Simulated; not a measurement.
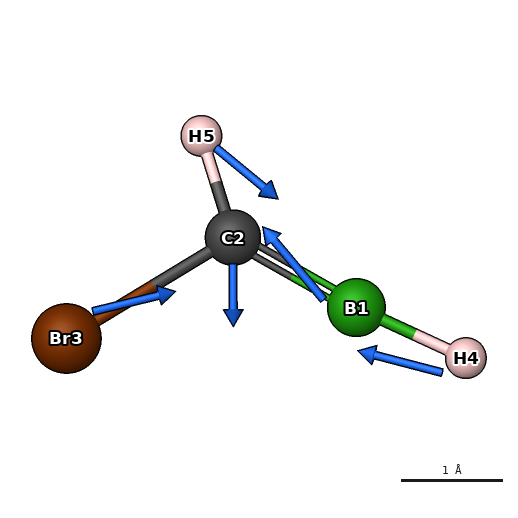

Arrows show the forces on the atoms, 0.9 Å of arrow for 1 eV/Å; forces under a tenth of the largest aren't drawn. Level of theory: ωB97M-V/def2-TZVPP.

List the force components in the frame of the picture (x right, y up, z towards the viewer), in eV/Å.

```csv
atom,Fx,Fy,Fz
B1,−0.69,0.82,0.05
C2,0.00,−0.72,−0.03
Br3,0.93,0.23,−0.09
H4,−0.95,0.25,−0.10
H5,0.70,−0.58,0.17
```

Time and hardware: the wB97M-V/def2-TZVPP run behind this (5 atoms in its input) needed 3.7 s on 4 threads (processor not recorded). The program was a development build.
